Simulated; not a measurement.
# Neighbours in YP, shell by shell

YP (space group P6₃/mmc, No. 194); a = 4.747 Å and c = 5.550 Å. This is the relaxed structure, by PBEsol.

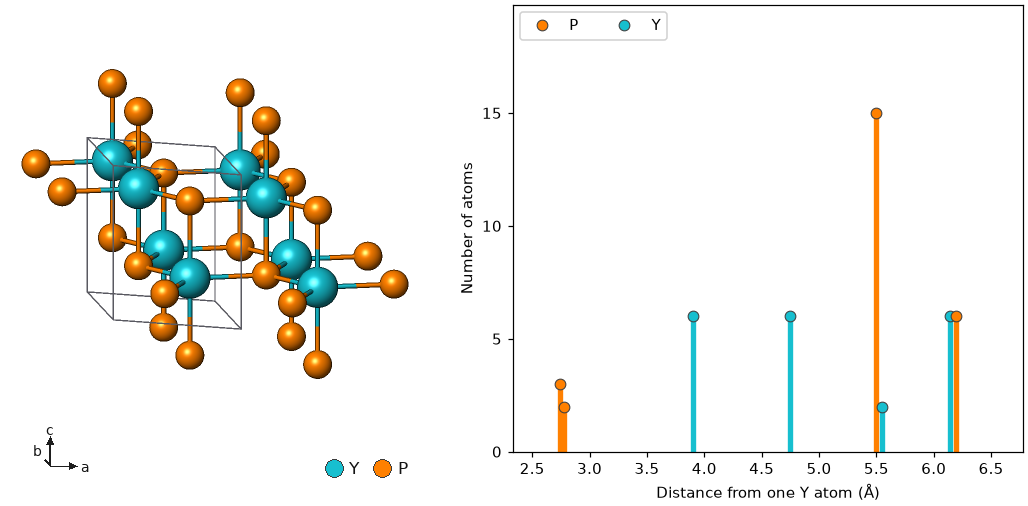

Counting outward from one Y, the atoms come in shells: 3 P at 2.74 Å, 2 P at 2.77 Å, 6 Y at 3.90 Å and 6 Y at 4.75 Å. These are the distances at which a pair distribution function of the crystal peaks. The nearest other Y atoms lie 3.90 Å away, 1.42 times as far as the first shell.

```
distance (Å)  element  atoms
       2.741        P      3
       2.775        P      2
       3.900        Y      6
       4.747        Y      6
       5.495        P     15
       5.550        Y      2
       6.144        Y      6
       6.190        P      6
```

The structure was constructed for the calculation and doesn't come from an experiment.

The run (cell relaxation, PBEsol, YP, 4 atoms, k-mesh 6×6×4, cutoff 420 eV) took 16 s on 4 threads of Arm Neoverse V2, shared host.
